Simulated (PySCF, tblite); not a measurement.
**C4H5BrGeO: geometry, infrared bands and NMR shifts**

Aim: predict the infrared bands and NMR shifts of C4H5BrGeO (`O=[C]1C=C[CH2][Ge@H]1[Br]`).

The runs use tblite 0.8.0 and PySCF 2.14.0, with density-fitted response routines of our own; the level of theory stands in each step. All values are computed, except where a source is named. Atoms count from 0, in the outputs and in this text.

**1. The starting structure**

12 atoms, charge 0, multiplicity 1; geometry from: force field or distance geometry start.

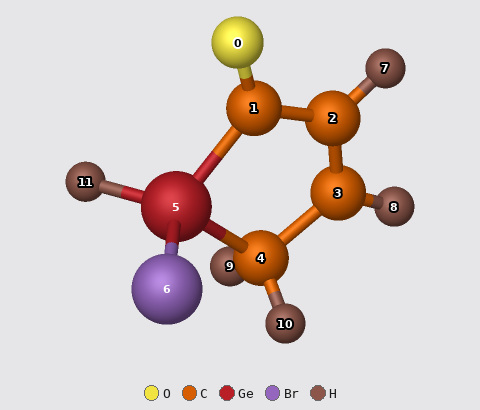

The starting geometry (oxygen yellow, carbon orange, germanium red, bromine purple, hydrogen brown), atoms numbered.

**2. Relaxing the molecule with GFN2-xTB**

What the job is given:

```
{"job": {"kind": "relax", "xc": "GFN2-xTB", "basis": "xTB"}, "charge": 0, "multiplicity": 1}
O      1.169500     2.375300     0.340800
C      0.532300     1.300900     0.177800
C     -0.848700     1.208400    -0.202800
C     -1.345700    -0.018400    -0.328000
C     -0.429300    -1.189200    -0.026800
Ge     1.287900    -0.413800     0.428800
Br     2.898600    -0.859200    -1.196600
H     -1.457200     2.093500    -0.391500
H     -2.369800    -0.195200    -0.606500
H     -0.824300    -1.783300     0.821000
H     -0.331200    -1.827000    -0.938500
H      1.719000    -0.692600     1.896200
```

Started as:

```bash
> OMP_NUM_THREADS=1 python probes_run.py task.json out
```

This one command runs all jobs of the session in turn.

What it wrote:

```text
step      E/eV     max force
  0    -575.95185    4.825
  1    -576.07589    5.008
  2    -576.20573    0.879
  3    -576.23338    0.663
  4    -576.31425    0.746
  5    -576.34375    0.721
  6    -576.36727    0.429
  7    -576.37683    0.247
  8    -576.38311    0.210
  9    -576.38868    0.271
 10    -576.39607    0.277
 11    -576.40302    0.254
 12    -576.40892    0.225
 13    -576.41317    0.141
 14    -576.41603    0.147
 15    -576.41763    0.107
 16    -576.41832    0.053
 17    -576.41863    0.049
 18    -576.41888    0.064
 19    -576.41916    0.076
 20    -576.41941    0.056
 21    -576.41960    0.043
 22    -576.41976    0.038
 23    -576.41993    0.047
 24    -576.42014    0.053
 25    -576.42032    0.041
 26    -576.42045    0.031
 27    -576.42052    0.026
 28    -576.42058    0.024
 29    -576.42062    0.017
 30    -576.42064    0.015
 31    -576.42066    0.012
 32    -576.42068    0.014
 33    -576.42070    0.014
 34    -576.42073    0.015
 35    -576.42076    0.017
 36    -576.42079    0.015
 37    -576.42083    0.020
 38    -576.42089    0.029
 39    -576.42098    0.034
 40    -576.42107    0.036
 41    -576.42114    0.027
 42    -576.42119    0.015
 43    -576.42122    0.016
 44    -576.42125    0.016
 45    -576.42129    0.017
 46    -576.42132    0.015
 47    -576.42136    0.016
 48    -576.42139    0.018
 49    -576.42144    0.018
 50    -576.42149    0.021
 51    -576.42157    0.029
 52    -576.42169    0.038
 53    -576.42191    0.046
 54    -576.42228    0.075
 55    -576.42279    0.086
 56    -576.42345    0.083
 57    -576.42398    0.081
 58    -576.42397    0.112
 59    -576.42447    0.054
 60    -576.42465    0.061
 61    -576.42491    0.042
 62    -576.42503    0.039
 63    -576.42519    0.026
 64    -576.42533    0.032
 65    -576.42553    0.029
 66    -576.42573    0.031
 67    -576.42587    0.055
 68    -576.42594    0.033
 69    -576.42608    0.042
 70    -576.42630    0.029
 71    -576.42647    0.030
 72    -576.42661    0.029
 73    -576.42672    0.030
 74    -576.42682    0.031
 75    -576.42692    0.025
 76    -576.42701    0.020
 77    -576.42707    0.017
 78    -576.42709    0.011
 79    -576.42710    0.007
```

Relaxation path: (not every step is listed)

| step | energy from step 0 (eV) | largest force (eV/Å) |
| --- | --- | --- |
| 0 | 0.0000 | 4.8253 |
| 1 | -0.1240 | 5.0077 |
| 2 | -0.2539 | 0.8786 |
| 3 | -0.2815 | 0.6634 |
| 4 | -0.3624 | 0.7458 |
| 5 | -0.3919 | 0.7208 |
| 6 | -0.4154 | 0.4287 |
| 7 | -0.4250 | 0.2473 |
| 8 | -0.4313 | 0.2101 |
| 14 | -0.4642 | 0.1473 |
| 20 | -0.4676 | 0.0558 |
| 26 | -0.4686 | 0.0309 |
| 32 | -0.4688 | 0.0145 |
| 38 | -0.4690 | 0.0292 |
| 44 | -0.4694 | 0.0161 |
| 50 | -0.4696 | 0.0210 |
| 56 | -0.4716 | 0.0832 |
| 62 | -0.4732 | 0.0389 |
| 68 | -0.4741 | 0.0328 |
| 74 | -0.4750 | 0.0311 |
| 75 | -0.4751 | 0.0252 |
| 76 | -0.4752 | 0.0196 |
| 77 | -0.4752 | 0.0172 |
| 78 | -0.4752 | 0.0112 |
| 79 | -0.4752 | 0.0071 |

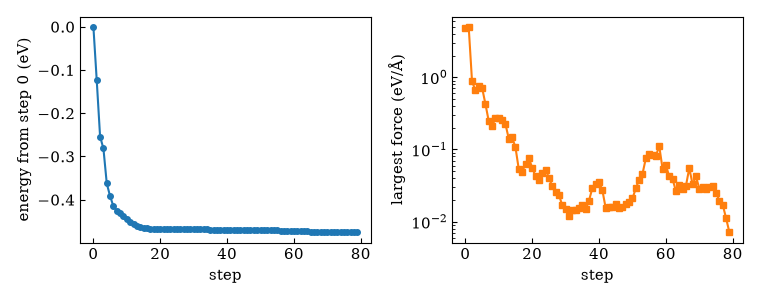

Energy and force, step by step.

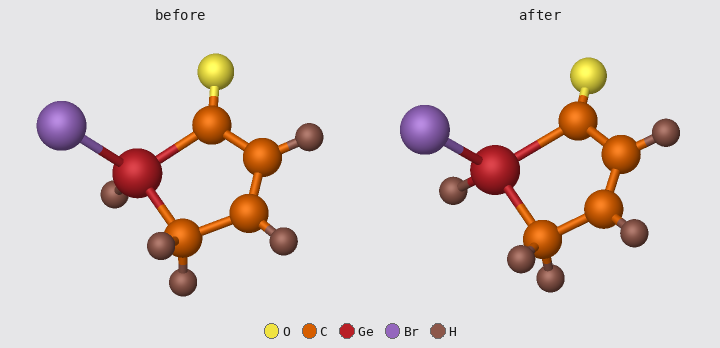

Before and after, at one scale.

Close pairs (by a distance rule), those that changed most:

| bond | before (Å) | after (Å) | change (Å) |
| --- | --- | --- | --- |
| C1–Ge5 | 1.891 | 2.059 | +0.168 |
| C4–Ge5 | 1.938 | 2.010 | +0.072 |
| O0–C1 | 1.260 | 1.198 | -0.061 |
| Ge5–Br6 | 2.331 | 2.300 | -0.031 |
| C3–C4 | 1.517 | 1.490 | -0.027 |
| C4–H10 | 1.117 | 1.092 | -0.025 |
| Ge5–H11 | 1.555 | 1.536 | -0.018 |
| C1–C2 | 1.435 | 1.453 | +0.018 |

The end geometry stands in the next job.

**3. Harmonic vibrations with GFN2-xTB**

What the job is given:

```
{"job": {"kind": "ir", "xc": "GFN2-xTB", "basis": "xTB"}, "charge": 0, "multiplicity": 1}
O      0.930601     2.531981     0.671820
C      0.470817     1.482691     0.320567
C     -0.832617     1.226650    -0.268879
C     -1.252814    -0.034917    -0.428428
C     -0.456548    -1.196832     0.057755
Ge     1.338830    -0.379913     0.446552
Br     2.735824    -0.925111    -1.297609
H     -1.414912     2.078065    -0.588462
H     -2.197410    -0.241571    -0.916445
H     -0.906358    -1.586467     0.973361
H     -0.478866    -2.008218    -0.672213
H      2.064652    -0.947043     1.675954
```

What it wrote:

```text
mode    cm-1     km/mol
  1      37.1      2.84
  2      59.7      5.75
  3     125.9      2.13
  4     245.0      4.84
  5     265.9      0.88
  6     307.8     12.05
  7     346.8     18.91
  8     455.8    140.40
  9     508.7     12.37
 10     529.5     16.90
 11     554.4     12.92
 12     620.9    163.94
 13     695.3     83.84
 14     716.2     13.90
 15     751.8      2.96
 16     913.6      4.40
 17     969.4     28.74
 18    1051.9     55.85
 19    1064.4      8.96
 20    1140.1     42.69
 21    1205.6      5.14
 22    1315.4     12.02
 23    1418.6     29.80
 24    1614.7    121.77
 25    1720.9    474.62
 26    1775.7    358.07
 27    2942.2     14.91
 28    2969.1     11.22
 29    3041.0     25.01
 30    3083.7     18.12
```

Which atoms move in the most intense modes:

| cm⁻¹ | km/mol | atoms |
| --- | --- | --- |
| 456 | 140.4 | H11 72 % |
| 621 | 163.9 | H11 82 % |
| 695 | 83.8 | H9 27 %, C4 21 %, H10 19 % |
| 1052 | 55.9 | C1 30 %, H8 20 %, C2 19 %, H9 10 % |
| 1140 | 42.7 | H7 46 %, H10 18 %, H8 14 % |
| 1615 | 121.8 | C3 48 %, C2 45 % |
| 1721 | 474.6 | H11 70 %, C1 17 %, O0 11 % |
| 1776 | 358.1 | C1 43 %, H11 29 %, O0 27 % |

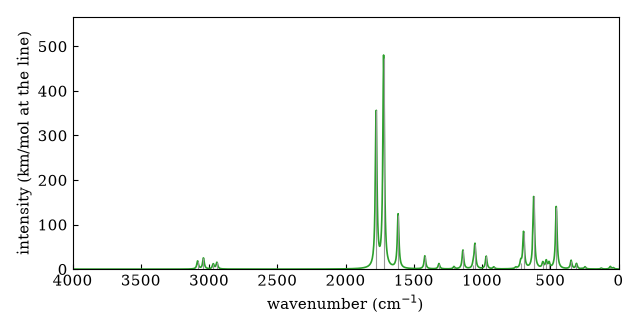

The infrared spectrum from these modes, unscaled. Lines are broadened to a width of 14 cm⁻¹ (Lorentzian).

**4. Nuclear shieldings: PBE0/pcSseg-1**

Same as in step 3 but for these lines:

```diff
@@ -1,2 +1,2 @@
-{"job": {"kind": "ir", "xc": "GFN2-xTB", "basis": "xTB"}, "charge": 0, "multiplicity": 1}
+{"job": {"kind": "nmr", "xc": "PBE0", "basis": "pcSseg-1"}, "charge": 0, "multiplicity": 1}
 O      0.930601     2.531981     0.671820
```

With the program's defaults for keys left out, this is: GIAO PBE0/pcSseg-1 NMR shielding, non-relativistic, gas phase.

What it wrote:

```text
coarse grid: 53008 points
cycle   1  E = -4880.3058610979  dE = -8.214e-01  |g| = 1.330e+00  |ddm| = 3.598e+00
cycle   2  E = -4879.5548629624  dE =  7.510e-01  |g| = 2.213e+00  |ddm| = 2.985e+00
cycle   3  E = -4880.4113273806  dE = -8.565e-01  |g| = 6.219e-01  |ddm| = 2.763e+00
cycle   4  E = -4880.4827262287  dE = -7.140e-02  |g| = 1.646e-01  |ddm| = 6.227e-01
cycle   5  E = -4880.4866420830  dE = -3.916e-03  |g| = 6.030e-02  |ddm| = 1.909e-01
cycle   6  E = -4880.4873649094  dE = -7.228e-04  |g| = 2.395e-02  |ddm| = 7.022e-02
cycle   7  E = -4880.4875047317  dE = -1.398e-04  |g| = 6.742e-03  |ddm| = 2.561e-02
cycle   8  E = -4880.4875139824  dE = -9.251e-06  |g| = 1.618e-03  |ddm| = 6.334e-03
final grid: 109016 points
cycle   9  E = -4880.4875380875  dE =  1.339e-06  |g| = 3.036e-03  |ddm| = 6.083e-03
cycle  10  E = -4880.4875311104  dE =  6.977e-06  |g| = 6.478e-03  |ddm| = 9.535e-03
cycle  11  E = -4880.4875401333  dE = -9.023e-06  |g| = 5.024e-04  |ddm| = 6.362e-03
cycle  12  E = -4880.4875401902  dE = -5.695e-08  |g| = 9.532e-05  |ddm| = 5.130e-04
cycle  13  E = -4880.4875401915  dE = -1.334e-09  |g| = 2.209e-05  |ddm| = 7.356e-05
cycle  14  E = -4880.4875401917  dE = -1.364e-10  |g| = 1.177e-05  |ddm| = 3.471e-05
converged SCF energy = -4880.4875401917

GIAO shielding tensors (ppm)
atom      isotropic    diamagn.    paramagn.     s11        s22        s33       span
  0 O     -403.186     397.975    -801.161  -1136.754   -397.490    324.685   1461.439
  1 C      -28.308     250.959    -279.267    -96.781    -46.184     58.041    154.823
  2 C       44.552     255.098    -210.546    -54.910     48.078    140.488    195.398
  3 C       13.129     256.002    -242.874   -116.841     -0.373    156.600    273.441
  4 C      160.728     251.629     -90.901    147.428    150.741    184.015     36.587
  5 Ge    1402.962    2752.713   -1349.751   1207.903   1478.569   1522.415    314.512
  6 Br    2709.308    3123.224    -413.916   2573.585   2634.566   2919.772    346.187
  7 H       25.222      30.253      -5.030     23.638     24.981     27.048      3.409
  8 H       23.491      30.096      -6.606     20.442     22.793     27.237      6.794
  9 H       29.399      29.362       0.037     25.095     26.361     36.742     11.647
 10 H       29.549      29.482       0.066     24.865     28.529     35.253     10.388
 11 H       25.618      26.418      -0.801     18.274     21.372     37.207     18.933
```

Run time: 72 s. Hardware: 1 thread of Arm Neoverse N1, shared host; peak memory 0.85 GiB.

Shifts follow as δ = σ(reference) − σ, with reference shieldings (ppm) from runs at the same level and on the same kind of geometry: 1H TMS 31.72, 13C TMS 186.9, 17O H2O 336.1, 73Ge GeMe4 1331, 79Br HBr 2622. The references are single molecules in the gas phase, so shifts against H2O, NH3, PH3, H3PO4 or CFCl3 are not on the usual liquid scales and can be off by tens of ppm.

| atoms | environment | σ (ppm) | δ (ppm) |
| --- | --- | --- | --- |
| C1 | carbonyl carbon | -28.3 | 215.2 |
| C3 | β carbon of a C=C–C=O unit | 13.1 | 173.8 |
| C2 | α carbon of a C=C–C=O unit | 44.6 | 142.4 |
| C4 | allylic sp3 CH2 bonded to Ge | 160.7 | 26.2 |
| H8 | hydrogen on a β carbon of a C=C–C=O unit | 23.49 | 8.23 |
| H7 | hydrogen on an α carbon of a C=C–C=O unit | 25.22 | 6.49 |
| H11 | hydrogen on a germanium bonded to 2 C, Br, in a 5-membered ring | 25.62 | 6.10 |
| H9 | hydrogen on an allylic sp3 CH2 bonded to Ge | 29.40 | 2.32 |
| H10 | hydrogen on an allylic sp3 CH2 bonded to Ge | 29.55 | 2.17 |
| O0 | carbonyl oxygen | -403.2 | 739.3 |
| Ge5 | germanium bonded to 2 C, Br, H, in a 5-membered ring | 1403 | -72 |
| Br6 | bromine bonded to Ge | 2709 | -87 |

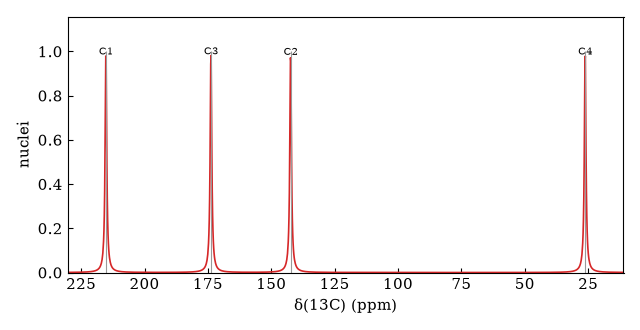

13C lines at the computed shifts, without couplings. Lines are broadened to a width of 0.76 ppm (Lorentzian).

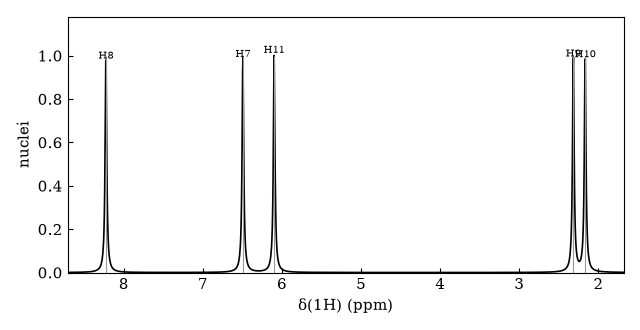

1H lines at the computed shifts, without couplings. Lines are broadened to a width of 0.02 ppm (Lorentzian).

Charges from the same density, by scheme (e):

| atoms | Mulliken | IAO | Hirshfeld | ESP fit |
| --- | --- | --- | --- | --- |
| O0 | -0.32 | -0.36 | -0.22 | -0.47 |
| C1 | 0.04 | 0.19 | 0.08 | 0.67 |
| C2 | -0.12 | -0.22 | -0.07 | -0.49 |
| C3 | -0.10 | -0.07 | 0.00 | 0.04 |
| C4 | -0.46 | -0.52 | -0.16 | -0.19 |
| Ge5 | 0.72 | 0.63 | 0.34 | -0.01 |
| Br6 | -0.36 | -0.25 | -0.15 | -0.14 |

IAO charges:

| atom | value (e) |
| --- | --- |
| O0 | -0.36 |
| C1 | 0.19 |
| C2 | -0.22 |
| C3 | -0.07 |
| C4 | -0.52 |
| Ge5 | 0.63 |
| Br6 | -0.25 |
| H7 | 0.17 |
| H8 | 0.16 |
| H9 | 0.17 |
| H10 | 0.17 |
| H11 | -0.06 |

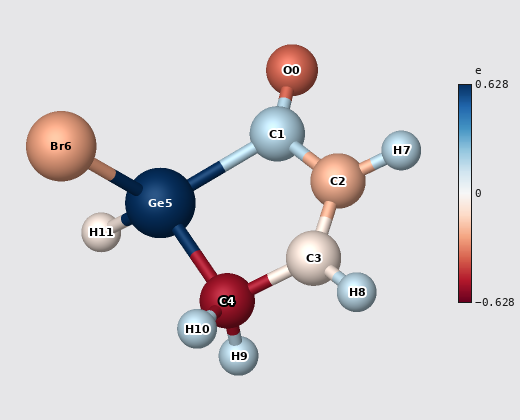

IAO charges, as colours on the atoms.

Mayer bond orders: O0–C1 1.92, C1–C2 0.99, C2–C3 1.77, C3–C4 1.02, C4–Ge5 0.90, Ge5–Br6 0.93, Ge5–C1 0.81.

Ring of atoms C1, C2, C3, C4, Ge5: NICS(0) 2.3, NICS(1) -2.0, NICS(1)zz -0.9 ppm (means of both faces).

**5. What came out**

| quantity | value |
| --- | --- |
| strongest single infrared mode (GFN2-xTB) | 1721 cm⁻¹, 475 km/mol |
| zero-point energy (GFN2-xTB) | 46.4 kcal/mol |
| 13C shifts against TMS (PBE0/pcSseg-1) | 215.2, 173.8, 142.4, 26.2 ppm |
| 1H shifts against TMS (PBE0/pcSseg-1) | 8.23, 6.49, 6.10, 2.32, 2.17 ppm |
| 17O shifts against H2O (PBE0/pcSseg-1) | 739.3 ppm |
| 73Ge shifts against GeMe4 (PBE0/pcSseg-1) | -72 ppm |
| 79Br shifts against HBr (PBE0/pcSseg-1) | -87 ppm |

What this shows: The optimisation took 79 steps and gained 0.475 eV; among the close pairs (by a distance rule), C1–Ge5 changed most, from 1.891 to 2.059 Å. No mode is imaginary among the 30: a minimum at this level. The strongest single mode, at 1721 cm⁻¹, moves mainly H11. GFN2-xTB is a fitted tight-binding method: band positions and strengths are rough. Its intensities can rank the bands wrongly. At PBE0/pcSseg-1: The largest span, 1461 ppm, is at O0, where the paramagnetic term is -801 ppm. Spin-orbit coupling is left out, which matters for shieldings and couplings at and beside the heavy atoms.
